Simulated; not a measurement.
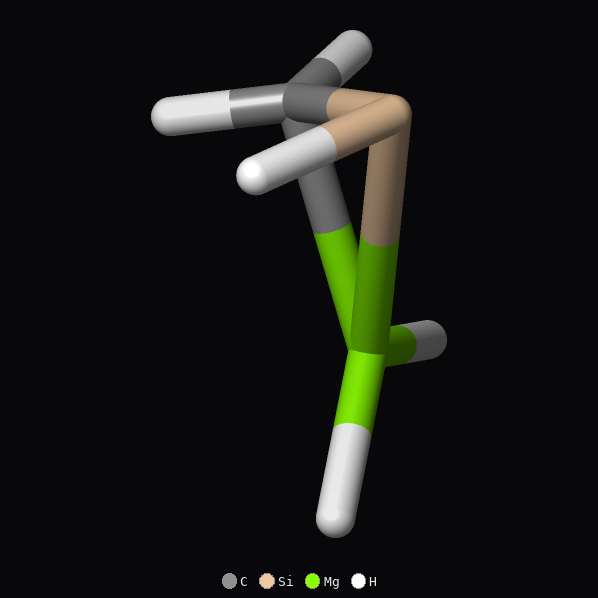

The species has charge −1 and is a spin singlet. The computed structure is the end point of a PBE0-D4/def2-TZVPD optimisation. No frequency run is at hand to confirm it as a minimum. Level of theory: RKS PBE0-D4/def2-TZVPPD.

Predict the main results.

The species is CH₅MgSi⁻.
- HOMO energy (Kohn–Sham orbital): −1.78 eV
- dispersion correction: −18.0 kJ/mol

Cost: the PBE0-D4/def2-TZVPPD run behind this (8 atoms in its input) took 3.6 s of wall time on 2 threads of Arm Neoverse V1. The host was shared, and the program was a development build.
